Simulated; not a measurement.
# SiH3SO3 (charge −1): single-point calculation

The run: single-point calculation of SiH3SO3, charge −1, SMILES O=S(=O)=O.[SiH3-]. Method and program: wB97X/pcseg-1, RKS.

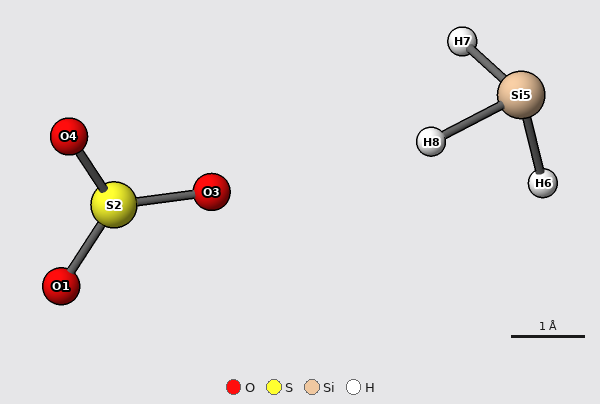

The structure (ball-and-stick view, seen at a tilt; atoms are numbered from 1 in the order of the input). Bond lengths as drawn: H–Si 1.55 Å and O–S 1.42 Å.

## Input
```yaml
crystal:
  periodic: [false, false, false]
  atoms:
    - symbol: O
      position_ang: [-1.120230, -0.683760, 0.536200]
    - symbol: S
      position_ang: [0.000050, -0.000150, -0.000380]
    - symbol: O
      position_ang: [1.307630, -0.327510, 0.440320]
    - symbol: O
      position_ang: [-0.187450, 1.011420, -0.976150]
    - symbol: Si
      position_ang: [5.872960, -1.698460, 1.092130]
    - symbol: H
      position_ang: [5.654880, -2.812770, 2.140790]
    - symbol: H
      position_ang: [5.633080, -2.634570, -0.114200]
    - symbol: H
      position_ang: [4.407440, -1.209910, 1.144900]
basis:
  gaussian:
    orbitals: pcseg-1.json
total_charge: -1
hamiltonian:
  xc: {name: wB97X}
```

Command:
```bash
dft run in.yaml --threads 1 --pin off --max-ram 2610MiB --events-out events.jsonl --progress --plain --runs-dir runs
```

## Log
```
Functional definition: wB97X
  name "wB97X"
  parameter omega = 0.3/bohr
  parameter cx = 0.157706
  parameter cx1 = 0.726479
  parameter cx2 = 1.04760
  parameter cx3 = -5.70635
  parameter cx4 = 13.2794
  parameter css1 = -4.33879
  parameter css2 = 18.2308
  parameter css3 = -31.7430
  parameter css4 = 17.2901
  parameter cos1 = 2.37031
  parameter cos2 = -11.3995
  parameter cos3 = 6.58405
  parameter cos4 = -3.78132
  exchange = spin_sum(e_x_unif_sr(omega)*poly(b97_u_x, 1 - cx, cx1, cx2, cx3, cx4)) + cx*exact_x_sr(omega)
      + exact_x_lr(omega)
  correlation = spin_sum(e_c_pw_same_spin*poly(b97_u_same, 1, css1, css2, css3, css4))
      + integral(e_c_pw_opposite_spin*poly(b97_u_opposite, 1, cos1, cos2, cos3, cos4))
871 factors; integrals over basis functions are off by at most 1.6e-3 eV
237 factors; integrals over basis functions are off by at most 2.2e-5 eV
mean field evaluation 1: about -24887.3180 eV, gradient 6.1e1 eV
mean field evaluation 2: about -24887.2116 eV, gradient 6.8e1 eV
mean field evaluation 4: about -24895.1110 eV, gradient 1.3e0 eV
mean field evaluation 8: about -24895.3282 eV, gradient 1.9e-1 eV
mean field evaluation 16: about -24895.3284 eV, gradient 6.5e-4 eV
mean field -24895.32842334 eV, -914.8864448982 hartree, gradient 3.8e-5 eV, S^2 0.000000; 0 other end points of the search recorded, 0 dependent functions left out
reference -24895.32838648 eV, -914.8864435434 hartree; 29, 29 occupied and 64, 64 virtual orbitals, 871 factors
Total energy: -24895.32838648 eV, -914.8864435434 hartree
```

## Results in brief

```json
{"quantity": "outcome", "value": "converged"}
{"quantity": "total energy", "value": "−914.886444 hartree"}
{"quantity": "basis functions", "value": "93"}
{"quantity": "SCF solution under orbital rotations", "value": "stable"}
{"quantity": "hardware", "value": "1 thread of Intel Xeon @ 2.70GHz, 189 GiB of memory available, shared host"}
{"quantity": "wall time", "value": "6.6 s"}
{"quantity": "peak memory", "value": "0.24 GiB"}
```
